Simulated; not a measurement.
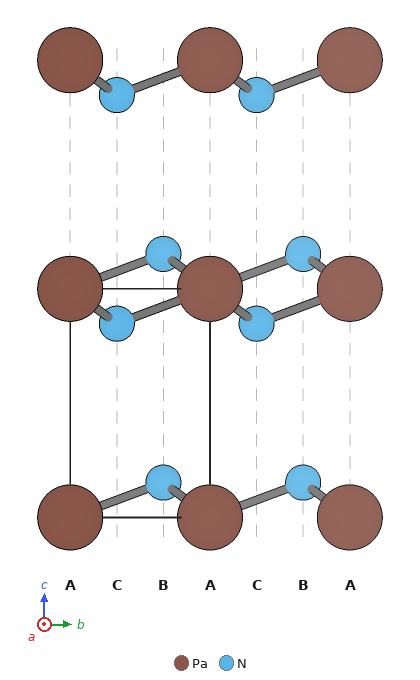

Projection along an edge of the hexagonal mesh, stacking direction c upwards. The dashed lines mark the three columns A (0, 0), B (1/3, 2/3) and C (2/3, 1/3). The sequence starts with the first layer at or above the cell's origin.

PaN2 (space group P-3m1, No. 164): the geometry relaxed at fixed volume with DFT LDA, scalar-relativistic, plane waves, PAW; the starting structure was generated, so it need not be a known form of this composition.

**Read off the stacking sequence over one period.**

Pa(A) – N(B) – N(C) (three layers in 5.12 Å).

**How are the N layers alone stacked?**

N layers alone: BC, the hexagonal type.

**Which positions between or in the N layers do the other atoms fill?**

Pa: one octahedral site in each hexagonal cell. One of the two gaps between N layers is empty, 3.56 Å wide.

**What short polytype symbol fits?**

Polytype symbol 1T, the symbol of a layered MX2 polytype (number of slabs in the repeat and lattice).

Heights of the layers:

| layer | atoms (column) | height (Å) | to next (Å) |
| --- | --- | --- | --- |
| 1 | Pa(A) | 0.00 | 0.78 |
| 2 | N(B) | 0.78 | 3.56 |
| 3 | N(C) | 4.34 | 0.78 |

Timing: the LDA fixed-volume relaxation behind this (3 atoms in its input) took 17 s on 4 threads (processor not recorded). The program was a development build.
